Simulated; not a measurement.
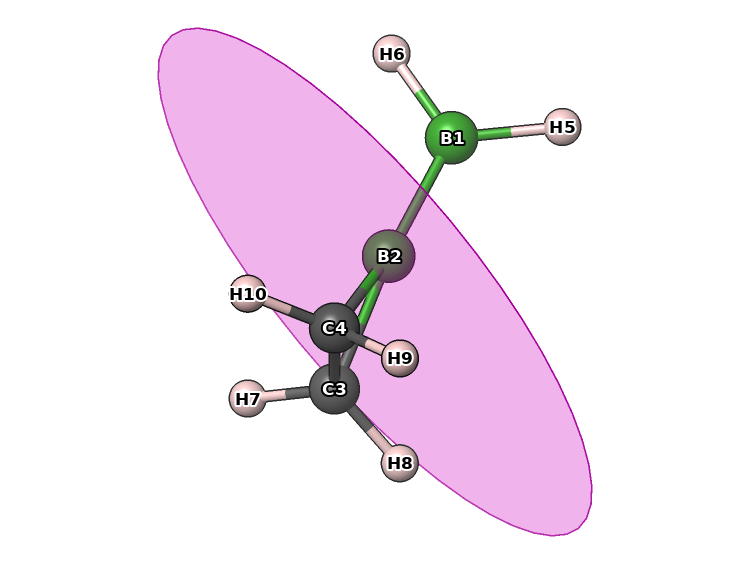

A disc through the centre of mass is drawn in. Depth is shown by fading: the farther an atom, the more it takes the colour of the background. The computed structure is the end point of a PBE-D4/def2-SVP optimisation. No frequency run is at hand to confirm it as a minimum.

**Is the plane of the disc a mirror plane of the structure?**

No. The point group is C2v, with 1 C2 axis and 2 mirror planes, and this plane isn't one of its mirror planes.

Timing: the calculation behind this (10 atoms in its input) took 9.5 s (wall time) on 2 threads of AMD EPYC 7B13. The host was shared, so the time is rough. The program was a development build.
